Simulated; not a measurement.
# Dielectric response of SrGeO3 (001), SrO faces films, part 3 of 4

How well do thin perovskite SrGeO3 (001), SrO faces films screen a perpendicular field?

Plane-wave DFT, PBE, built-in PAW (set soft_1); PAW set soft_1 (the session's first sound run).

So far. Step 8 (Response with the atoms relaxed, 12 atoms, units 2): The induced dipole is that of a conductor 10.19 Å thick. Step 9 (Relaxation, 17 atoms, units 3): The gap is 0.98 eV.

## 10. Single point, 17 atoms, units 3, field 0.1 V/Å

input.yaml reads:

```yaml
crystal:
  lattice:
    - [3.8, 0.0, 0.0]
    - [0.0, 3.8, 0.0]
    - [0.0, 0.0, 29.4]
  atoms:
    - { symbol: Sr, position: [0.0, 0.0, 0.3065200837] }
    - { symbol: O, position: [0.5, 0.5, 0.3012861586] }
    - { symbol: Ge, position: [0.5, 0.5, 0.3662685964] }
    - { symbol: O, position: [0.0, 0.5, 0.3676093786] }
    - { symbol: O, position: [0.5, 0.0, 0.3676093786] }
    - { symbol: Sr, position: [0.0, 0.0, 0.4344955053] }
    - { symbol: O, position: [0.5, 0.5, 0.4336885618] }
    - { symbol: Ge, position: [0.5, 0.5, 0.4999999999] }
    - { symbol: O, position: [0.0, 0.5, 0.4999999998] }
    - { symbol: O, position: [0.5, 0.0, 0.4999999998] }
    - { symbol: Sr, position: [0.0, 0.0, 0.5655044943] }
    - { symbol: O, position: [0.5, 0.5, 0.5663114381] }
    - { symbol: Ge, position: [0.5, 0.5, 0.6337314036] }
    - { symbol: O, position: [0.0, 0.5, 0.6323906221] }
    - { symbol: O, position: [0.5, 0.0, 0.6323906221] }
    - { symbol: Sr, position: [0.0, 0.0, 0.6934799164] }
    - { symbol: O, position: [0.5, 0.5, 0.698713841] }
kpoints:
  mp_grid: { grid: [10, 10, 1] }
hamiltonian:
  xc: pbe
  pseudopotentials: { kind: paw, paw: { folder: soft_1 } }
scf:
  occupations: { method: fermi_dirac, width: 0.03 }
  convergence: { dr2_threshold: 1.0e-10 }
efield:
  axis: 3
  dipole_correction: true
  ramp_position: 0.97
  ramp_width: 0.06
  amplitude: 0.1
output:
  write_potential: true
  write_density: true
  volumetric_format: npy
```

The run is started by

```
> dft run input.yaml --threads 4 --pin off --max-ram 8192MiB --backend cpu --events-out ev --progress --plain --runs-dir out
```

Numbers of over 12 decimals in the logs are rounded to 6 here.

The program printed:

```text
[...]
Crystal: 17 atoms, lattice volume = 424.536 Å³
Basis set: ecut = 420 eV, 8299 PW (Γ)
Bands: 88, of which v1, the nominal top of the filled ones, is band 71 counted from 1 (70 counted from 0)
Symmetry: 8 space group operations
k-points: 21 of 100
[...]
k-point 0: bands = [... 67 lower, 2.3687, 2.3687, 2.5559, 2.5559, 4.0518, 5.1355, 5.6309, 6.1941, ... 13 higher]
  k-point 1: bands = [... 67 lower, 2.3122, 2.3239, 2.4978, 2.5298, 4.3916, 5.2866, 5.7552, 6.2996, ... 13 higher]
  k-point 2: bands = [... 67 lower, 2.3491, 2.4046, 2.4346, 2.5981, 5.2069, 5.6793, 6.1343, 6.6336, ... 13 higher]
  k-point 20: bands = [... 67 lower, 2.9140, 2.9455, 2.9455, 3.0791, 8.5014, 8.5014, 8.7831, 8.7831, ... 13 higher]
[key lines of the parts left out:]
SCF converged after 15 iterations
Free energy (F): -32749.022410 eV
Fermi energy:    3.571446 eV
Dipole field:    D = 0.039266 V/Å  (p = 0.092123 e·Å, saw-weighted, corrected)
```

Elapsed: 38 s, on 4 threads of AMD EPYC 7B13 (Zen 3), shared host; peak memory 1.6 GiB; 2.4 min of CPU time.

The dipole is 0.0921 e·Å, and the gap on the mesh 0.973 eV.

## 11. Single point, 17 atoms, units 3, field -0.1 V/Å

input.yaml: that of step 10 with these lines changed.

```diff
@@ -36,3 +36,3 @@
   ramp_width: 0.06
-  amplitude: 0.1
+  amplitude: -0.1
 output:
```

The program printed:

```text
[...]
Crystal: 17 atoms, lattice volume = 424.536 Å³
Basis set: ecut = 420 eV, 8299 PW (Γ)
Bands: 88, of which v1, the nominal top of the filled ones, is band 71 counted from 1 (70 counted from 0)
Symmetry: 8 space group operations
k-points: 21 of 100
[...]
k-point 0: bands = [... 67 lower, 2.3687, 2.3687, 2.5559, 2.5559, 4.0518, 5.1355, 5.6309, 6.1941, ... 13 higher]
  k-point 1: bands = [... 67 lower, 2.3122, 2.3239, 2.4978, 2.5298, 4.3916, 5.2866, 5.7552, 6.2996, ... 13 higher]
  k-point 2: bands = [... 67 lower, 2.3491, 2.4046, 2.4346, 2.5981, 5.2069, 5.6793, 6.1343, 6.6336, ... 13 higher]
  k-point 20: bands = [... 67 lower, 2.9140, 2.9455, 2.9455, 3.0791, 8.5014, 8.5014, 8.7831, 8.7831, ... 13 higher]
[key lines of the parts left out:]
SCF converged after 15 iterations
Free energy (F): -32749.022410 eV
Fermi energy:    3.571446 eV
Dipole field:    D = -0.039266 V/Å  (p = -0.092123 e·Å, saw-weighted, corrected)
```

It took 37 s on 4 threads; peak memory 1.6 GiB.

The dipole is -0.0921 e·Å, and the gap on the mesh 0.973 eV.

## 12. Response with the atoms held, 17 atoms, units 3

This step: plane-wave DFT, PBE, built-in PAW (set soft_1); response to a field along the normal, atoms held; PAW set soft_1.

Local field over the applied field, running mean. From the potentials at -0.1 and 0.1 V/Å; running mean over 3.8 Å, taken twice. Table of local field over applied field by z:

```tsv
z (Å)	local field over applied field
4	0.823
6	0.850
8	0.515
10	0.248
12	0.194
14	0.199
16	0.198
18	0.195
20	0.303
22	0.628
24	0.915
```

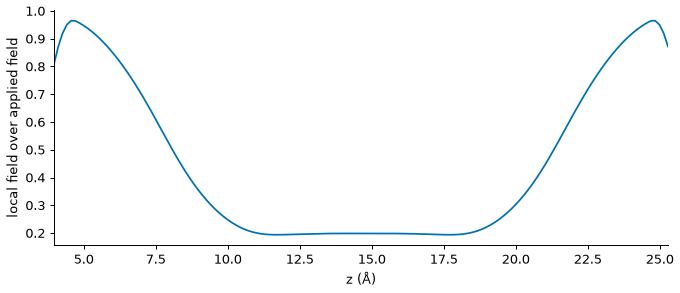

Local field over applied field, plotted against z.

The induced dipole is that of a conductor 11.54 Å thick.

## 13. Relaxation, 27 atoms, units 5

This step: plane-wave DFT, PBE, built-in PAW (set soft_1); PAW set soft_1.

System of this step: SrGeO3 (001), SrO faces, 5 units. The cell holds 27 atoms: 6 Sr, 16 O and 5 Ge. Cell: a = 3.800 Å, b = 3.800 Å, c = 37.000 Å, α = 90.0°, β = 90.0°, γ = 90.0°. It derives from SrGeO3 (perovskite SrGeO3). Vacuum lies along c.

The next thickness, treated alike, so that differences show the interior and the faces cancel.

input.yaml reads:

```yaml
crystal:
  lattice:
    - [3.8, 0.0, 0.0]
    - [0.0, 3.8, 0.0]
    - [0.0, 0.0, 37.0]
  atoms:
    - { symbol: Sr, position: [0.0, 0.0, 0.2432432432] }
    - { symbol: O, position: [0.5, 0.5, 0.2432432432] }
    - { symbol: Ge, position: [0.5, 0.5, 0.2945945946] }
    - { symbol: O, position: [0.0, 0.5, 0.2945945946] }
    - { symbol: O, position: [0.5, 0.0, 0.2945945946] }
    - { symbol: Sr, position: [0.0, 0.0, 0.3459459459] }
    - { symbol: O, position: [0.5, 0.5, 0.3459459459] }
    - { symbol: Ge, position: [0.5, 0.5, 0.3972972973] }
    - { symbol: O, position: [0.0, 0.5, 0.3972972973] }
    - { symbol: O, position: [0.5, 0.0, 0.3972972973] }
    - { symbol: Sr, position: [0.0, 0.0, 0.4486486486] }
    - { symbol: O, position: [0.5, 0.5, 0.4486486486] }
    - { symbol: Ge, position: [0.5, 0.5, 0.5] }
    - { symbol: O, position: [0.0, 0.5, 0.5] }
    - { symbol: O, position: [0.5, 0.0, 0.5] }
    - { symbol: Sr, position: [0.0, 0.0, 0.5513513514] }
    - { symbol: O, position: [0.5, 0.5, 0.5513513514] }
    - { symbol: Ge, position: [0.5, 0.5, 0.6027027027] }
    - { symbol: O, position: [0.0, 0.5, 0.6027027027] }
    - { symbol: O, position: [0.5, 0.0, 0.6027027027] }
    - { symbol: Sr, position: [0.0, 0.0, 0.6540540541] }
    - { symbol: O, position: [0.5, 0.5, 0.6540540541] }
    - { symbol: Ge, position: [0.5, 0.5, 0.7054054054] }
    - { symbol: O, position: [0.0, 0.5, 0.7054054054] }
    - { symbol: O, position: [0.5, 0.0, 0.7054054054] }
    - { symbol: Sr, position: [0.0, 0.0, 0.7567567568] }
    - { symbol: O, position: [0.5, 0.5, 0.7567567568] }
kpoints:
  mp_grid: { grid: [10, 10, 1] }
hamiltonian:
  xc: pbe
  pseudopotentials: { kind: paw, paw: { folder: soft_1 } }
scf:
  occupations: { method: fermi_dirac, width: 0.03 }
  convergence: { dr2_threshold: 1.0e-09 }
efield:
  axis: 3
  dipole_correction: true
  ramp_position: 0.97
  ramp_width: 0.06
relax:
  f_tol: 0.003
  max_steps: 100
output:
  eigenvalues: true
  dos: { projected: true, e_range: [-7, 7] }
  write_potential: true
  write_density: true
  volumetric_format: npy
checkpoint:
  write: rel5.run
  compress: false
  write_wavefunctions: false
```

The program printed:

```text
[...]
Crystal: 27 atoms, lattice volume = 534.280 Å³
Basis set: ecut = 420 eV, 10427 PW (Γ), exchange–correlation on 54×54×500 points (8 copies of the dense FFT grid, shifted against one another)
Bands: 140, of which v1, the nominal top of the filled ones, is band 113 counted from 1 (112 counted from 0)
Symmetry: 8 space group operations
k-points: 21 of 100
[...]
- { symbol: Sr, position: [6.0164795174188664e-18, 0, 0.657234] }
    - { symbol: O, position: [0.500000, 0.500000, 0.657985] }
    - { symbol: Ge, position: [0.500000, 0.500000, 0.711564] }
    - { symbol: O, position: [9.599839270646248e-18, 0.500000, 0.710480] }
    - { symbol: O, position: [0.500000, 0, 0.710480] }
    - { symbol: Sr, position: [4.2648115159766254e-18, 0, 0.759011] }
    - { symbol: O, position: [0.500000, 0.500000, 0.763185] }
[key lines of the parts left out:]
SCF converged after 10 iterations
Free energy (F): -51838.833529 eV
Fermi energy:    4.985071 eV
Dipole field:    D = -0.000000 V/Å  (p = -0.000000 e·Å, saw-weighted, corrected)
Work function:   Φ+ = 3.0865 eV   Φ− = 3.0865 eV
```

Wall time 7.2 min (4 threads); peak memory 2.4 GiB; 28 min of CPU time.

Relaxation path:

```tsv
step	energy less that of the first step (eV)	largest force component (eV/Å)
1	0.0000	1.0512
2	-0.0253	1.4456
3	-0.2456	0.5303
4	-0.2999	0.1501
5	-0.3038	0.0906
6	-0.3045	0.0019
```

The run keeps the 8 symmetry operations that it works with, so distortions that break them were not tested.

The atoms that moved most (Å):

```tsv
atom	dx	dy	dz	length
O27	0.000	0.000	0.238	0.238
O2	0.000	0.000	-0.238	0.238
Ge23	0.000	0.000	0.228	0.228
Ge3	0.000	0.000	-0.228	0.228
O4	0.000	0.000	-0.188	0.188
O5	0.000	0.000	-0.188	0.188
O24	0.000	0.000	0.188	0.188
O25	0.000	0.000	0.188	0.188
```

Final coordinates:

```cif
data_structure
_symmetry_space_group_name_H-M 'P 1'
_symmetry_Int_Tables_number 1
_cell_length_a 3.8000
_cell_length_b 3.8000
_cell_length_c 37.0000
_cell_angle_alpha 90.000
_cell_angle_beta 90.000
_cell_angle_gamma 90.000
_cell_volume 534.28
loop_
_atom_site_label
_atom_site_type_symbol
_atom_site_fract_x
_atom_site_fract_y
_atom_site_fract_z
_atom_site_occupancy
Sr1 Sr 0.00000 0.00000 0.24099 1
O2 O 0.50000 0.50000 0.23682 1
Ge3 Ge 0.50000 0.50000 0.28844 1
O4 O 0.00000 0.50000 0.28952 1
O5 O 0.50000 0.00000 0.28952 1
Sr6 Sr 0.00000 0.00000 0.34277 1
O7 O 0.50000 0.50000 0.34202 1
Ge8 Ge 0.50000 0.50000 0.39460 1
O9 O 0.00000 0.50000 0.39476 1
O10 O 0.50000 0.00000 0.39476 1
Sr11 Sr 0.00000 0.00000 0.44744 1
O12 O 0.50000 0.50000 0.44735 1
Ge13 Ge 0.50000 0.50000 0.50000 1
O14 O 0.00000 0.50000 0.50000 1
O15 O 0.50000 0.00000 0.50000 1
Sr16 Sr 0.00000 0.00000 0.55256 1
O17 O 0.50000 0.50000 0.55265 1
Ge18 Ge 0.50000 0.50000 0.60540 1
O19 O 0.00000 0.50000 0.60524 1
O20 O 0.50000 0.00000 0.60524 1
Sr21 Sr 0.00000 0.00000 0.65723 1
O22 O 0.50000 0.50000 0.65798 1
Ge23 Ge 0.50000 0.50000 0.71156 1
O24 O 0.00000 0.50000 0.71048 1
O25 O 0.50000 0.00000 0.71048 1
Sr26 Sr 0.00000 0.00000 0.75901 1
O27 O 0.50000 0.50000 0.76318 1
```

Running mean over 3.8 Å of the planar mean; the ramp of the sawtooth is left out. Electron's electrostatic potential energy less the Fermi level against z:

```tsv
z (Å)	electron's electrostatic potential energy less the Fermi level (eV)
4	3.09
6	2.92
8	-3.03
10	-7.06
12	-6.77
14	-6.70
16	-6.66
18	-6.59
20	-6.61
22	-6.57
24	-6.55
26	-7.06
28	-5.76
30	-0.0181
32	3.08
```

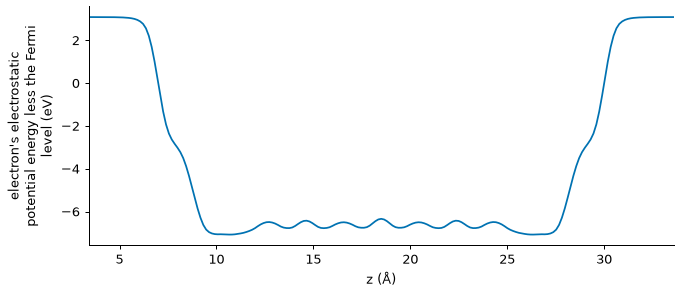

Electron's electrostatic potential energy less the Fermi level against z.

The relaxation took 6 steps and lowered the energy by 0.30 eV; the largest force on the free atoms ends at 0.0019 eV/Å.

The gap is 0.48 eV.

## 14. Atoms held, 27 atoms, units 5, field 0.1 V/Å

input.yaml reads:

```yaml
crystal:
  lattice:
    - [3.8, 0.0, 0.0]
    - [0.0, 3.8, 0.0]
    - [0.0, 0.0, 37.0]
  atoms:
    - { symbol: Sr, position: [0.0, 0.0, 0.2409888301] }
    - { symbol: O, position: [0.5, 0.5, 0.236815313] }
    - { symbol: Ge, position: [0.5, 0.5, 0.2884355776] }
    - { symbol: O, position: [0.0, 0.5, 0.2895200437] }
    - { symbol: O, position: [0.5, 0.0, 0.2895200437] }
    - { symbol: Sr, position: [0.0, 0.0, 0.3427655875] }
    - { symbol: O, position: [0.5, 0.5, 0.3420154774] }
    - { symbol: Ge, position: [0.5, 0.5, 0.3946013467] }
    - { symbol: O, position: [0.0, 0.5, 0.3947615754] }
    - { symbol: O, position: [0.5, 0.0, 0.3947615754] }
    - { symbol: Sr, position: [0.0, 0.0, 0.4474438936] }
    - { symbol: O, position: [0.5, 0.5, 0.4473492717] }
    - { symbol: Ge, position: [0.5, 0.5, 0.5] }
    - { symbol: O, position: [0.0, 0.5, 0.5000000006] }
    - { symbol: O, position: [0.5, 0.0, 0.5000000006] }
    - { symbol: Sr, position: [0.0, 0.0, 0.5525561062] }
    - { symbol: O, position: [0.5, 0.5, 0.5526507288] }
    - { symbol: Ge, position: [0.5, 0.5, 0.6053986531] }
    - { symbol: O, position: [0.0, 0.5, 0.6052384246] }
    - { symbol: O, position: [0.5, 0.0, 0.6052384246] }
    - { symbol: Sr, position: [0.0, 0.0, 0.6572344123] }
    - { symbol: O, position: [0.5, 0.5, 0.6579845225] }
    - { symbol: Ge, position: [0.5, 0.5, 0.7115644226] }
    - { symbol: O, position: [0.0, 0.5, 0.7104799556] }
    - { symbol: O, position: [0.5, 0.0, 0.7104799556] }
    - { symbol: Sr, position: [0.0, 0.0, 0.7590111696] }
    - { symbol: O, position: [0.5, 0.5, 0.7631846876] }
kpoints:
  mp_grid: { grid: [10, 10, 1] }
hamiltonian:
  xc: pbe
  pseudopotentials: { kind: paw, paw: { folder: soft_1 } }
scf:
  occupations: { method: fermi_dirac, width: 0.03 }
  convergence: { dr2_threshold: 1.0e-10 }
efield:
  axis: 3
  dipole_correction: true
  ramp_position: 0.97
  ramp_width: 0.06
  amplitude: 0.1
output:
  write_potential: true
  write_density: true
  volumetric_format: npy
```

The program printed:

```text
[...]
Crystal: 27 atoms, lattice volume = 534.280 Å³
Basis set: ecut = 420 eV, 10427 PW (Γ)
Bands: 140, of which v1, the nominal top of the filled ones, is band 113 counted from 1 (112 counted from 0)
Symmetry: 8 space group operations
k-points: 21 of 100
[...]
k-point 0: bands = [... 109 lower, 3.9352, 3.9352, 4.2039, 4.2039, 5.2080, 6.0381, 6.7184, 7.1724, ... 23 higher]
  k-point 1: bands = [... 109 lower, 3.8823, 3.9692, 4.1456, 4.1691, 5.6279, 6.3036, 6.8632, 7.3135, ... 23 higher]
  k-point 2: bands = [... 109 lower, 3.9900, 3.9960, 4.0709, 4.2445, 6.5645, 6.9870, 7.2704, 7.7470, ... 23 higher]
  k-point 20: bands = [... 109 lower, 4.6439, 4.6439, 4.7161, 4.7742, 10.0112, 10.0112, 10.4202, 10.4202, ... 23 higher]
[key lines of the parts left out:]
SCF converged after 15 iterations
Free energy (F): -51838.841300 eV
Fermi energy:    4.997099 eV
Dipole field:    D = 0.048259 V/Å  (p = 0.142489 e·Å, saw-weighted, corrected)
```

Elapsed: 93 s, on 4 threads; peak memory 2.7 GiB; 6.1 min of CPU time.

The dipole is 0.142 e·Å, and the gap on the mesh 0.434 eV.

## 15. Single point, 27 atoms, units 5, field -0.1 V/Å

input.yaml: that of step 14 with these lines changed.

```diff
@@ -46,3 +46,3 @@
   ramp_width: 0.06
-  amplitude: 0.1
+  amplitude: -0.1
 output:
```

The program printed:

```text
[...]
Crystal: 27 atoms, lattice volume = 534.280 Å³
Basis set: ecut = 420 eV, 10427 PW (Γ)
Bands: 140, of which v1, the nominal top of the filled ones, is band 113 counted from 1 (112 counted from 0)
Symmetry: 8 space group operations
k-points: 21 of 100
[...]
k-point 0: bands = [... 109 lower, 3.9352, 3.9352, 4.2039, 4.2039, 5.2080, 6.0381, 6.7184, 7.1724, ... 23 higher]
  k-point 1: bands = [... 109 lower, 3.8823, 3.9692, 4.1456, 4.1691, 5.6279, 6.3036, 6.8632, 7.3135, ... 23 higher]
  k-point 2: bands = [... 109 lower, 3.9900, 3.9960, 4.0709, 4.2445, 6.5645, 6.9870, 7.2704, 7.7470, ... 23 higher]
  k-point 20: bands = [... 109 lower, 4.6439, 4.6439, 4.7161, 4.7742, 10.0112, 10.0112, 10.4202, 10.4202, ... 23 higher]
[key lines of the parts left out:]
SCF converged after 15 iterations
Free energy (F): -51838.841300 eV
Fermi energy:    4.997099 eV
Dipole field:    D = -0.048259 V/Å  (p = -0.142490 e·Å, saw-weighted, corrected)
```

Elapsed: 1.8 min, on 4 threads; peak memory 2.7 GiB.

The dipole is -0.142 e·Å, and the gap on the mesh 0.434 eV.

## 16. Response with the atoms held, 27 atoms, units 5

This step: plane-wave DFT, PBE, built-in PAW (set soft_1); response to a field along the normal, atoms held; PAW set soft_1.

Local field over the applied field, running mean. From the potentials at -0.1 and 0.1 V/Å; running mean over 3.8 Å, taken twice. The local field over applied field by z:

```tsv
z (Å)	local field over applied field
4	0.736
6	0.838
8	0.497
10	0.240
12	0.193
14	0.195
16	0.193
18	0.192
20	0.193
22	0.194
24	0.195
26	0.197
28	0.339
30	0.683
32	0.940
```

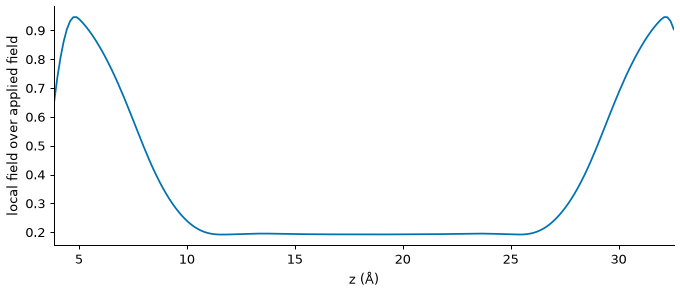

Local field over applied field, plotted against z.

The induced dipole is that of a conductor 17.86 Å thick.

## 17. Relaxing in the field, 27 atoms, units 5, field 0.03 V/Å

This step: plane-wave DFT, PBE, built-in PAW (set soft_1); PAW set soft_1.

The same pair of relaxations in the field for this thickness.

input.yaml: that of step 15 with these lines changed.

```diff
@@ -46,3 +46,6 @@
   ramp_width: 0.06
-  amplitude: -0.1
+  amplitude: 0.03
+relax:
+  f_tol: 0.0006
+  max_steps: 70
 output:
```

The program printed:

```text
[...]
Crystal: 27 atoms, lattice volume = 534.280 Å³
Basis set: ecut = 420 eV, 10427 PW (Γ), exchange–correlation on 54×54×500 points (8 copies of the dense FFT grid, shifted against one another)
Bands: 140, of which v1, the nominal top of the filled ones, is band 113 counted from 1 (112 counted from 0)
Symmetry: 8 space group operations
k-points: 21 of 100
[...]
- { symbol: Ge, position: [0.500000, 0.500000, 0.605403] }
[...]
- { symbol: Sr, position: [0, 0, 0.657244] }
    - { symbol: O, position: [0.500000, 0.500000, 0.657961] }
    - { symbol: Ge, position: [0.500000, 0.500000, 0.711560] }
    - { symbol: O, position: [0, 0.500000, 0.710450] }
    - { symbol: O, position: [0.500000, 0, 0.710450] }
    - { symbol: Sr, position: [0, 0, 0.759028] }
    - { symbol: O, position: [0.500000, 0.500000, 0.763157] }
[key lines of the parts left out:]
SCF converged after 6 iterations
Free energy (F): -51838.834304 eV
Fermi energy:    4.985027 eV
Dipole field:    D = 0.017459 V/Å  (p = 0.051549 e·Å, saw-weighted, corrected)
```

It took 4.7 min on 4 threads; peak memory 2.3 GiB; 18 min of CPU time.

Hardly anything moved in the relaxation; the energy changed by under 0.2 meV an atom.

The relaxation took 7 steps and lowered the energy by 1.3e-4 eV; the largest force on the free atoms ends at 4.2e-4 eV/Å.

The dipole is 0.0515 e·Å, and the gap on the mesh 0.480 eV.

## 18. Field on, atoms free, 27 atoms, units 5, field -0.03 V/Å

The opposite sign, again from the field-free geometry; the difference of the two cancels what relaxes without a field.

input.yaml: that of step 17 with these lines changed.

```diff
@@ -46,3 +46,3 @@
   ramp_width: 0.06
-  amplitude: 0.03
+  amplitude: -0.03
 relax:
```

The program printed:

```text
[...]
Crystal: 27 atoms, lattice volume = 534.280 Å³
Basis set: ecut = 420 eV, 10427 PW (Γ), exchange–correlation on 54×54×500 points (8 copies of the dense FFT grid, shifted against one another)
Bands: 140, of which v1, the nominal top of the filled ones, is band 113 counted from 1 (112 counted from 0)
Symmetry: 8 space group operations
k-points: 21 of 100
[...]
- { symbol: Ge, position: [0.500000, 0.500000, 0.605375] }
[...]
- { symbol: Sr, position: [0, 0, 0.657206] }
    - { symbol: O, position: [0.500000, 0.500000, 0.657987] }
    - { symbol: Ge, position: [0.500000, 0.500000, 0.711532] }
    - { symbol: O, position: [0, 0.500000, 0.710468] }
    - { symbol: O, position: [0.500000, 0, 0.710468] }
    - { symbol: Sr, position: [-1.040601806704427e-19, 0, 0.758956] }
    - { symbol: O, position: [0.500000, 0.500000, 0.763182] }
[key lines of the parts left out:]
SCF converged after 5 iterations
Free energy (F): -51838.834304 eV
Fermi energy:    4.984954 eV
Dipole field:    D = -0.017456 V/Å  (p = -0.051542 e·Å, saw-weighted, corrected)
```

Wall time 4.7 min (4 threads); peak memory 2.3 GiB.

Hardly anything moved in the relaxation; the energy changed by under 0.2 meV an atom.

The relaxation took 7 steps and lowered the energy by 1.3e-4 eV; the largest force on the free atoms ends at 3.4e-4 eV/Å.

The dipole is -0.0515 e·Å, and the gap on the mesh 0.480 eV.

## 19. Response with the atoms relaxed, 27 atoms, units 5

This step: plane-wave DFT, PBE, built-in PAW (set soft_1); response to a field along the normal, atoms relaxed; PAW set soft_1.

This step gave:

* equivalent conductor thickness p/(ε₀AE): 21.53 Å
* distance between the outer atoms: 19.47 Å
* inner field over outer field: 0.02958
* local ε in the middle: 33.81

Local field over the applied field, running mean. From the potentials at -0.03 and 0.03 V/Å; running mean over 3.8 Å, taken twice. Local field over applied field against z:

```tsv
z (Å)	local field over applied field
4	0.787
6	0.816
8	0.379
10	0.0705
12	0.0322
14	0.0323
16	0.0296
18	0.0284
20	0.0310
22	0.0287
24	0.0504
26	0.0286
28	0.126
30	0.615
32	0.974
```

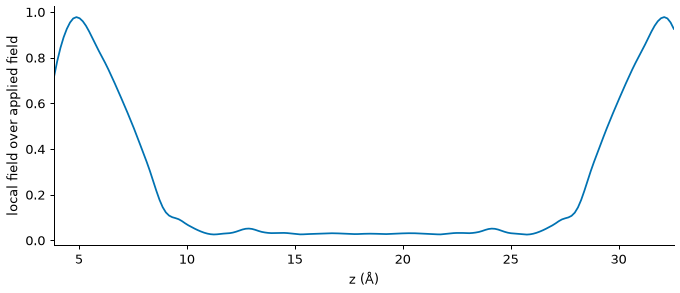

Local field over applied field, plotted against z.

The induced dipole is that of a conductor 21.53 Å thick.

(Continued in part 4 of 4.)

[Logs are printed without paths, hosts, clocks, repeated set-up lines and the standing remarks that a program may print on its own settings, such as how far it seeks lower states.]

[Hosts, paths, dates, database ids (printed as entryN), source tags and the programs' standing remarks are cut or masked in the printed files.]

[Maps of the electrostatic potential energy from the program leave out the sawtooth potential of an applied field or a dipole correction, so their vacuum need not be flat; planar profiles and work functions include it.]
